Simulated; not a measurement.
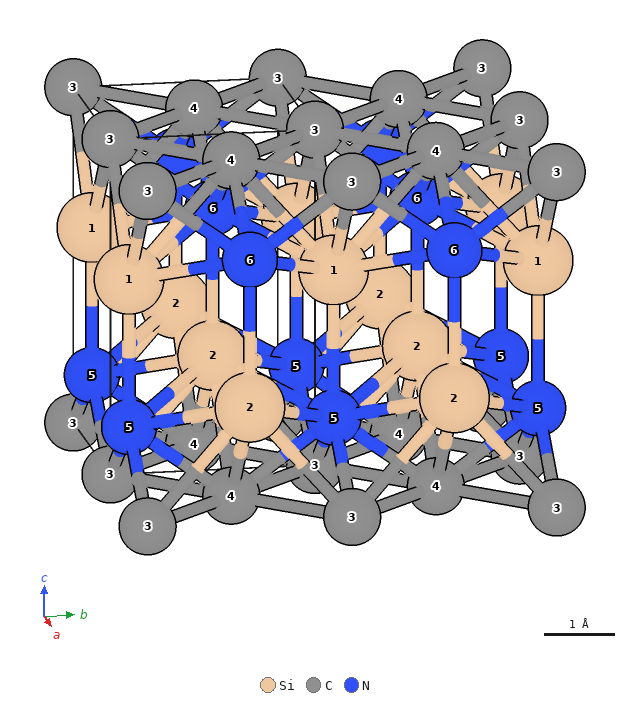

The structure as given in the input (ball-and-stick view of the cell of the calculation, repeated 2 × 2 × 1, seen slightly off an axis; atoms are numbered from 1 in the order of the input). Near neighbours in the crystal (not all of them lie inside the picture): Si has 4 C at 2.25 Å and 5 N at 2.18 to 2.19 Å; C has 4 C at 2.10 Å, 4 N at 1.84 Å and 4 Si at 2.25 Å; N has 4 C at 1.84 Å and 5 Si at 2.18 to 2.19 Å.

# SiCN: single-point calculation

- system: SiCN (P4/nmm, 6 atoms in the cell)
- method: DFT PBE, scalar-relativistic, plane waves, PAW, spin-polarised

The structure was made by swapping elements on the sites of another compound; it need not be a known phase. It belongs to a series of runs on one base structure; here: LiBeP type (P4/nmm, No. 129). Figures and captions count atoms from 1; the log counts them from 0 in places.

Input file
```yaml
crystal:
  lattice:
    - [2.9749557798, 0.0, 0.0]
    - [0.0, 2.9749557798, 0.0]
    - [0.0, 0.0, 4.9612754393]
  atoms:
    - { symbol: Si, position: [0.5, 0.0, 0.659] }
    - { symbol: Si, position: [0.0, 0.5, 0.341] }
    - { symbol: C, position: [0.0, 0.0, 0.0], spin: 1.0 }
    - { symbol: C, position: [0.5, 0.5, 0.0], spin: 1.0 }
    - { symbol: "N", position: [0.5, 0.0, 0.219], spin: 1.0 }
    - { symbol: "N", position: [0.0, 0.5, 0.781], spin: 1.0 }
basis:
  ecutwfc: 420
kpoints:
  mp_grid: { grid: [6, 6, 4] }
hamiltonian:
  xc: pbe
scf:
  occupations: { method: gaussian, width: 0.1 }
  lower_state_search: "off"
output:
  forces: true
  stress: true
  eigenvalues: true
  populations: true
magnetization:
  spin_polarized: true
```

Launched with:
```bash
dft run input.yaml --threads 1 --pin off --max-ram 2560MiB --backend cpu --events-out ev --progress --plain --runs-dir out
```

Output
```
Engine: dft, aarch64-unknown-linux-gnu
Pseudopotentials: kind: paw
Pseudopotential: Si, paw, valence charge 4, recommended cutoff 420 eV (normal), Si.paw
Pseudopotential: C, paw, valence charge 4, recommended cutoff 420 eV (normal), C.paw
Pseudopotential: N, paw, valence charge 5, recommended cutoff 420 eV (normal), N.paw
Functional definition: PBE
  parameter kappa = 0.804
  parameter beta = 0.06672455060314922
  exchange = pbe_x(kappa = kappa, mu = beta*pi^2/3)
  correlation = pbe_c(beta = beta)
Crystal: 6 atoms, lattice volume = 43.909 Å³
Basis set: ecut = 420 eV, 821 PW (Γ), exchange–correlation on 40×40×72 points (8 copies of the dense FFT grid, shifted against one another)
Bands: 21, of which v1, the nominal top of the filled ones, is band 13 counted from 1 (12 counted from 0)
Symmetry: 16 space group operations
Space group: P4/nmm (ITA 129), of the structure as read, at distance tolerance 3.5e-5 Å
Magnetic group: BNS 129.411 (UNI 1071), of the structure as read, at distance tolerance 3.5e-5 Å
k-points: 30 of 144
Non-local potential: Si, projectors of the file, l = 0: 2, l = 1: 2, l = 2: 2
Non-local potential: C, projectors of the file, l = 0: 2, l = 1: 2, l = 2: 1
Non-local potential: N, projectors of the file, l = 0: 2, l = 1: 2, l = 2: 1
PAW form: soft (Blöchl's): semilocal exchange-correlation on the pseudo side does not see the compensation charge
PAW one-centre angular grid: Si, 110 points (default); XC on 64 Gauss nodes
PAW one-centre angular grid: C, 110 points (default); XC on 64 Gauss nodes
PAW one-centre angular grid: N, 110 points (default); XC on 64 Gauss nodes
Initial density: superposition of atomic densities (chi_scale 0.1, normalization cell, long waves kept (reshape's long-wave potential 0.15 eV rms))
Starting moments: Σ|m| = 4 μB on 4 of 6 sites
Initial wavefunctions: pseudopotential atomic-orbital guess
Functional: x = pbe(κ = 0.804, μ = 0.2195149727645171), c = pbe(β = 0.06672455060314922)
SCF iter   1: F=—  HF=-2521.004796 eV  |F-HF|=—  |Δ(HF+E_count)|=         —  Δρ=5.15e-2 (↑5.15e-2 ↓4.60e-2)  dr2=8.37e-1  dr2_m=8.27e-1  M=1.415 μB ∫|m|=1.424 μB  β_m=0.30  ethr=3.10e-3  ⟨swp⟩=5.3  Hψ=6001  notcnv=0  defer=1
preconditioner: auto → Kerker (q_TF=auto, 2.500 Å⁻¹)  [metal: Δε(μ)=0.034 eV  Ē_g=12.252 eV  σ=0.100 eV  W_gap=0.19  n_scr=14 (ndim 8)  ℏωp=28.6 eV  f_vac=0.000  D(μ)=2.23/eV (n_scr^D=20)]
spin=Collinear: Kerker preconditioning applied to the charge; magnetization (m = ρ↑ − ρ↓) channel mixes plain (no charge-response kernel on spin).
SCF iter   2: F=—  HF=-2521.245228 eV  |F-HF|=—  |Δ(HF+E_count)|=   2.40e-1  Δρ=3.94e-2 (↑3.94e-2 ↓3.73e-2)  dr2=4.61e-1  dr2_m=5.27e-1  M=1.200 μB ∫|m|=1.209 μB  β_m=0.30  ethr=3.10e-3  ⟨swp⟩=1.0  Hψ=1740  notcnv=0  defer=3
SCF iter   3: F=—  HF=-2521.348374 eV  |F-HF|=—  |Δ(HF+E_count)|=   1.03e-1  Δρ=2.99e-2 (↑2.75e-2 ↓2.99e-2)  dr2=2.87e-2  dr2_m=3.25e-1  M=1.055 μB ∫|m|=1.061 μB  β_m=0.30  ethr=1.77e-3  ⟨swp⟩=2.7  Hψ=1983  notcnv=0  defer=13
SCF iter   4: F=—  HF=-2521.462654 eV  |F-HF|=—  |Δ(HF+E_count)|=   1.14e-1  Δρ=2.41e-2 (↑2.34e-2 ↓2.41e-2)  dr2=5.31e-3  dr2_m=2.24e-1  M=0.871 μB ∫|m|=0.876 μB  β_m=0.30  ethr=1.10e-4  ⟨swp⟩=2.1  Hψ=1791  notcnv=0  defer=95
SCF iter   5: F=—  HF=-2521.542122 eV  |F-HF|=—  |Δ(HF+E_count)|=   7.95e-2  Δρ=1.97e-2 (↑1.97e-2 ↓1.90e-2)  dr2=1.39e-3  dr2_m=1.50e-1  M=0.744 μB ∫|m|=0.747 μB  β_m=0.30  ethr=2.04e-5  ⟨swp⟩=2.2  Hψ=1772  notcnv=0  defer=100
SCF iter   6: F=—  HF=-2521.593769 eV  |F-HF|=—  |Δ(HF+E_count)|=   5.16e-2  Δρ=1.55e-2 (↑1.55e-2 ↓1.54e-2)  dr2=3.86e-4  dr2_m=9.54e-2  M=0.666 μB ∫|m|=0.668 μB  β_m=0.30  ethr=5.33e-6  ⟨swp⟩=2.0  Hψ=1944  notcnv=0  defer=102
SCF iter   7: F=—  HF=-2521.626099 eV  |F-HF|=—  |Δ(HF+E_count)|=   3.23e-2  Δρ=1.23e-2 (↑1.23e-2 ↓1.22e-2)  dr2=7.90e-5  dr2_m=6.05e-2  M=0.607 μB ∫|m|=0.608 μB  β_m=0.30  ethr=1.48e-6  ⟨swp⟩=2.1  Hψ=1990  notcnv=0  defer=106
SCF iter   8: F=—  HF=-2521.646454 eV  |F-HF|=—  |Δ(HF+E_count)|=   2.04e-2  Δρ=9.89e-3 (↑9.81e-3 ↓9.89e-3)  dr2=3.10e-5  dr2_m=3.91e-2  M=0.554 μB ∫|m|=0.554 μB  β_m=0.30  ethr=3.04e-7  ⟨swp⟩=2.5  Hψ=2093  notcnv=0  defer=126
Mixer restart at iter 8: flushing history
spin-set hold released at iteration 8 (site moments contracting): the magnetisation degrees of freedom join the quasi-Newton model from the next iteration; the mixer history was flushed
SCF iter   9: F=—  HF=-2521.659523 eV  |F-HF|=—  |Δ(HF+E_count)|=   1.31e-2  Δρ=8.04e-3 (↑8.00e-3 ↓8.04e-3)  dr2=2.61e-5  dr2_m=2.59e-2  M=0.504 μB ∫|m|=0.504 μB  β_m=0.49  ethr=1.19e-7  ⟨swp⟩=3.1  Hψ=2272  notcnv=0  defer=126
SCF iter  10: F=—  HF=-2521.684545 eV  |F-HF|=—  |Δ(HF+E_count)|=   2.50e-2  Δρ=2.76e-3 (↑2.76e-3 ↓2.74e-3)  dr2=4.70e-5  dr2_m=3.02e-3  M=0.284 μB ∫|m|=0.284 μB  β_m=0.82  ethr=1.00e-7  ⟨swp⟩=3.3  Hψ=2748  notcnv=0  defer=126
SCF iter  11: F=—  HF=-2521.688745 eV  |F-HF|=—  |Δ(HF+E_count)|=   4.20e-3  Δρ=8.31e-4 (↑8.27e-4 ↓8.31e-4)  dr2=7.39e-6  dr2_m=2.75e-4  M=0.121 μB ∫|m|=0.121 μB  β_m=0.91  ethr=1.00e-7  ⟨swp⟩=3.2  Hψ=2647  notcnv=0  defer=128
SCF iter  12: F=—  HF=-2521.689518 eV  |F-HF|=—  |Δ(HF+E_count)|=   7.73e-4  Δρ=1.90e-4 (↑1.61e-4 ↓1.90e-4)  dr2=1.57e-5  dr2_m=8.04e-6  M=0.010 μB ∫|m|=0.010 μB  β_m=0.96  ethr=2.84e-8  ⟨swp⟩=3.5  Hψ=2763  notcnv=0  defer=129
SCF iter  13: F=—  HF=-2521.689537 eV  |F-HF|=—  |Δ(HF+E_count)|=   1.86e-5  Δρ=1.38e-4 (↑1.30e-4 ↓1.38e-4)  dr2=2.58e-5  dr2_m=1.42e-6  M=0.009 μB ∫|m|=0.009 μB  β_m=0.96  ethr=2.84e-8  ⟨swp⟩=2.0  Hψ=1939  notcnv=0  defer=129
SCF iter  14: F=—  HF=-2521.689535 eV  |F-HF|=—  |Δ(HF+E_count)|=   1.94e-6  Δρ=4.27e-5 (↑4.27e-5 ↓3.85e-5)  dr2=1.45e-7  dr2_m=6.21e-7  M=0.006 μB ∫|m|=0.006 μB  β_m=0.98  ethr=2.84e-8  ⟨swp⟩=2.0  Hψ=1849  notcnv=0  defer=129
iter 15 did not close the SCF: its close was put off for a magnetic moment that had not settled (scf_convergence_deferred on its scf_iter line)
SCF iter  15: F=-2521.689537 eV  HF=-2521.689537 eV  |F-HF|=1.25e-8  |Δ(HF+E_count)|=   1.81e-6  Δρ=9.35e-6 (↑8.42e-6 ↓9.35e-6)  dr2=1.98e-8  dr2_m=2.81e-8  M=0.001 μB ∫|m|=0.001 μB  β_m=0.99  ethr=3.85e-10  ⟨swp⟩=8.8  Hψ=6431  notcnv=0
iter 16 did not close the SCF: its close was put off for a magnetic moment that had not settled (scf_convergence_deferred on its scf_iter line)
SCF iter  16: F=-2521.689537 eV  HF=-2521.689537 eV  |F-HF|=8.37e-11  |Δ(HF+E_count)|=   7.33e-8  Δρ=1.60e-6 (↑1.48e-6 ↓1.60e-6)  dr2=7.47e-10  dr2_m=6.05e-10  M=0.000 μB ∫|m|=0.000 μB  β_m=0.99  ethr=7.63e-11  ⟨swp⟩=1.5  Hψ=3486  notcnv=0
iter 17 did not close the SCF: its close was put off for a magnetic moment that had not settled (scf_convergence_deferred on its scf_iter line)
SCF iter  17: F=-2521.689537 eV  HF=-2521.689537 eV  |F-HF|=2.18e-11  |Δ(HF+E_count)|=  7.79e-10  Δρ=3.94e-7 (↑3.83e-7 ↓3.94e-7)  dr2=2.67e-11  dr2_m=5.46e-11  M=-0.000 μB ∫|m|=0.000 μB  β_m=1.00  ethr=2.87e-12  ⟨swp⟩=1.0  Hψ=3420  notcnv=0
SCF iter  18: F=-2521.689537 eV  HF=-2521.689537 eV  |F-HF|=2.27e-12  |Δ(HF+E_count)|=  6.14e-11  Δρ=8.88e-8 (↑8.76e-8 ↓8.88e-8)  dr2=4.21e-13  dr2_m=2.80e-12  M=-0.000 μB ∫|m|=0.000 μB  ethr=1.00e-12  ⟨swp⟩=1.0  Hψ=3378  notcnv=0
WARN: the starting moments were not kept: the SCF closed with an absolute magnetisation of 3.5e-6 μB, where they sum to 4 μB in size (4 sites). That is at most 0.1 of that sum. Measured as dr2_m measures the in/out step, that magnetisation stands 3.0e-12 eV from none, at or under the dr2_threshold of 1.0e-7 eV: it is no larger than a step whose dr2_m would equal this threshold. The system may hold no moment; this SCF shows only that its start led to no more than that. To try another start: raise the starting moments (crystal.atoms[].spin, magnetization.per_species, magnetization.initial_magnetization, or on a non-collinear deck that types none of these the spinor_matrix: blocks that start its atoms; where the total moment is fixed, keep their sum and leave initial_magnetization as it is; typed ones take the place of any that the run laid by itself, positive ones on a crystal's lanthanoids without a Hubbard term where scf.initial_density.shell_occupations: [] is typed) or, if the notice of its spin-set hold's release reads "site moments contracting" or "site moments show no strong build", lengthen the hold (scf.mixing.spin_hold: { on: { confirm: 4 } }). Each may lead to a state that holds a moment. A second SCF, from the converged charge density, with the starting moments and any scf.initial_density.shell_occupations laid on it anew, would have followed, and was not run: the deck does not ask for one (magnetization.retry_lost_moments is false, the default). To let it run, set magnetization.retry_lost_moments: true and run the deck again, where that key's refused combinations let it; where memory then withholds it, that run's warning says so.
SCF 1 converged in 18 iterations: F = -2521.689537 eV  dr2 = 4.21e-13
  greatest PAW one-centre occupation: 0.861 electrons in one spin orbital (limit 2), on the N atom at site 5 (counted from 0), in its partial waves of l = 0
```

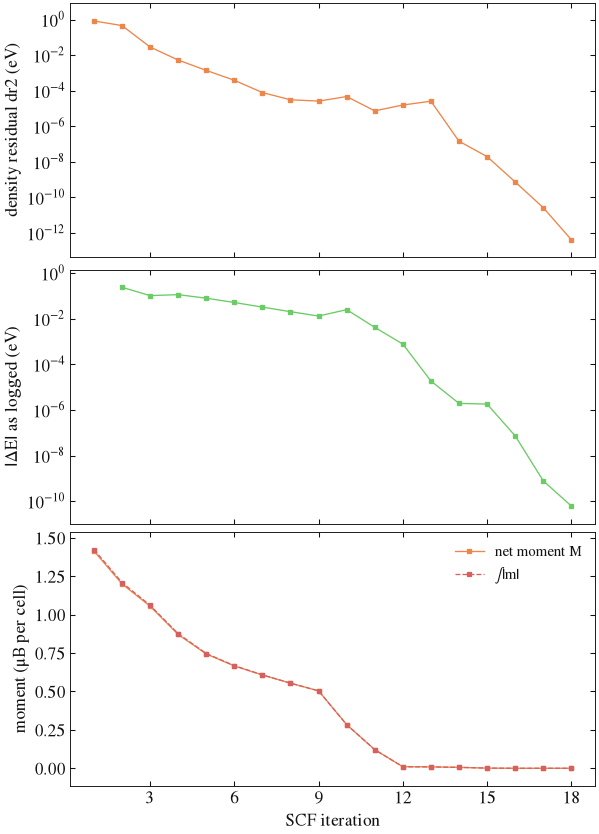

Convergence of the self-consistent field: density residual dr2, size of the energy change and magnetic moment against the SCF iteration. The residual comes down, with one marked jump up, by a factor of about 2, at step 12. The net moment goes from 1.4 to 0.0 μB per cell, and ∫|m| falls to zero.

```
SCF converged after 18 iterations
Magnetization: -0.0000 μB (13.0000 up, 13.0000 down)
Absolute magnetization: 0.0000 μB (∫|ρ↑−ρ↓|, with the PAW one-centre terms)
Spin contamination: 0.0000 ħ² per cell (⟨S²⟩ above its minimum at these occupations)
Per-site moments (μB) at R_I (Å): [(-2.7162058938905686e-7, 0.9004714922329499), (-2.7162058936643986e-7, 0.9004714922329499), (-3.3578213943519975e-8, 0.759841874723703), (-3.3578213945905326e-8, 0.759841874723703), (-9.53853954000279e-7, 0.759841874723703), (-9.538539540355251e-7, 0.759841874723703)]
Free energy (F): -2521.689537 eV
Harris-Foulkes:  -2521.689537 eV  (|F-HF|=2.27e-12)
Internal energy: -2521.665520 eV  (E = F + TS)
E sigma→0 (E₀):  -2521.677528 eV
Entropy (-TS):   -0.024017 eV (-4.003 meV/atom)
Fermi energy:    15.333850 eV
--- Per-component energies (eV) ---
  E_band       = 169.377041
  E_kinetic    = 526.960589
  E_local      = -466.219407  (includes V_loc(G=0)·N_el)
  E_nonlocal   = 205.507417
  E_hartree    = 164.420629
  E_xc         = -335.389406
  E_vxc        = -377.153694  (∫ρ·V_xc dr)
  E_paw        = -1471.623253  (= ΣΔE_a)
  E_vpaw       = -48.559296  (= ΣTr[D̂ρ^β])
  E_aug_tail   = 0.000174  (compensation charges beyond the density's cutoff)
  E_ewald      = -1145.322263
  E_smearing   = -0.024017  (= −TS)
  E_closure    = -0.000000  (closes the sum)
  Σ components = -2521.689537   (vs F -2521.689537, Δ=0.00e0)
--- Forces (eV/Å), atoms counted from 1 ---
  atom   1  Si     0.00000000     0.00000000    -0.87628861
  atom   2  Si     0.00000000     0.00000000     0.87628861
  atom   3  C      0.00000000     0.00000000     0.00000000
  atom   4  C      0.00000000     0.00000000     0.00000000
  atom   5  N      0.00000000     0.00000000     2.14913028
  atom   6  N      0.00000000     0.00000000    -2.14913028
  max |Σ_I F_I| component: 0.00e0 eV/Å
--- Stress (GPa, compression-positive) ---
       70.913627       0.000000       0.000000
        0.000000      70.913627       0.000000
        0.000000       0.000000      62.485590
  P = ⅓ Tr σ = 68.1043 GPa (681.043 kbar)
--- Band table (eV; the first three rows and the last of 60) ---
  k-point 0 ↑: bands = ["-7.4443", "-3.4749", "0.9617", "5.8147", "5.8147", "8.9215", "9.3691", "9.5822", "9.7972", "9.9866", "9.9866", "13.7872", "15.0534", "15.0534", "17.6570", "18.5163", "18.5163", "18.9315", "19.6463", "20.1211", "20.7542"]
  k-point 1 ↑: bands = ["-7.2874", "-4.0815", "2.1197", "5.9028", "5.9028", "7.1033", "8.9741", "9.6217", "9.6217", "9.8027", "11.7118", "13.4983", "15.7573", "15.7573", "15.9047", "17.8689", "18.1878", "18.1878", "20.4445", "21.0687", "21.0687"]
  k-point 2 ↑: bands = ["-7.0903", "-4.6214", "4.2781", "4.7001", "6.0011", "6.0011", "9.0300", "9.2889", "9.2889", "10.1957", "12.3716", "13.2369", "15.2608", "16.7612", "16.7612", "16.8867", "17.5172", "17.5172", "21.4585", "21.5563", "21.5563"]
  k-point 29 ↓: bands = ["-2.4644", "-2.4644", "0.9788", "0.9788", "4.2023", "4.2023", "4.5666", "4.5666", "12.4475", "12.4475", "13.7543", "13.7543", "14.1900", "14.1900", "14.2459", "14.2459", "20.6377", "20.6377", "20.9411", "20.9411", "23.5467"]
--- Löwdin populations: 6 sites ---
  site symbol       q [e]    m [muB]
     0     Si      3.2657    -0.0000
     1     Si      3.2657    -0.0000
     2      C      4.1597    -0.0000
     3      C      4.1597    -0.0000
     4      N      5.3533    -0.0000
     5      N      5.3533    -0.0000
  spilling = 0.017023 (of n_electrons = 26.000000)
```

File populations.tsv
```
# site	symbol	l	j	q_up	q_dn
# orbitals = lowdin
# n_electrons = 26.000000
# spilling = 0.017023
0	Si	0_3S	-	0.638815	0.638816
0	Si	1_3P	-	0.994039	0.994039
1	Si	0_3S	-	0.638815	0.638816
1	Si	1_3P	-	0.994039	0.994039
2	C	0_2S	-	0.781772	0.781772
2	C	1_2P	-	1.298078	1.298078
3	C	0_2S	-	0.781772	0.781772
3	C	1_2P	-	1.298078	1.298078
4	N	0_2S	-	0.877382	0.877382
4	N	1_2P	-	1.799267	1.799268
5	N	0_2S	-	0.877382	0.877382
5	N	1_2P	-	1.799267	1.799268
```

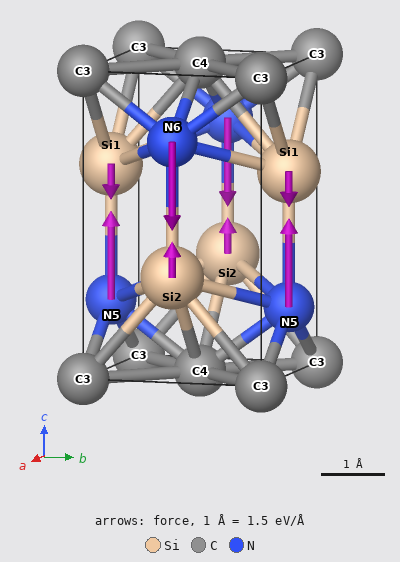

Forces on the atoms as pink arrows (ball-and-stick view of the cell of the calculation, seen slightly off an axis; atoms are numbered from 1 in the order of the input). The largest act on N5, N6 (2.15 eV/Å); Si1, Si2 (0.88 eV/Å). The geometry is not a stationary point of this energy.

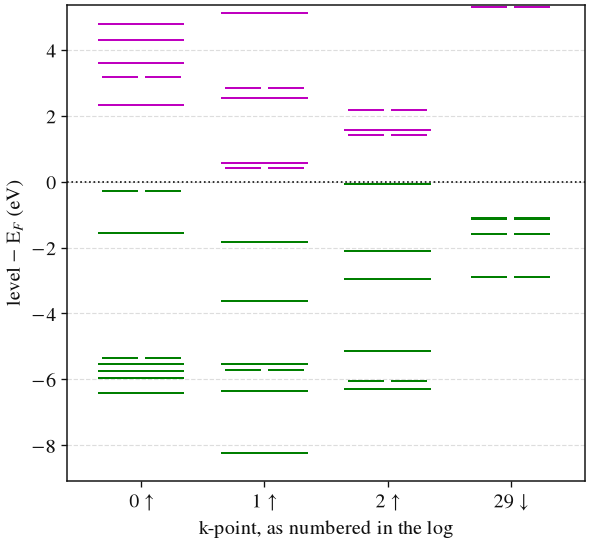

Kohn–Sham levels near the Fermi level (dotted) at the few k-points that the log prints; levels within 0.02 eV of each other stand side by side. The system is metallic on the full mesh.

Key numbers

- outcome: converged
- space group (tolerance 0.01 Å): P4/nmm (129)
- electrons treated: 26
- free energy: −2521.6895 eV
- Fermi energy: 15.334 eV
- gap on the k-point mesh: none (metallic)
- net moment of the cell: 0.00 μB
- integrated absolute moment: 0.00 μB
- pressure: 68.10 GPa
- largest force (length of the vector): 2.149 eV/Å
- hardware: 1 thread of Arm Neoverse V2, 24 GiB of memory available, shared host
- wall time: 5.2 s
- peak memory: 0.32 GiB

Remarks

Warnings of the run: some starting moments were not kept. The cell is under a pressure of 68 GPa at this level, so it is not at its equilibrium volume.
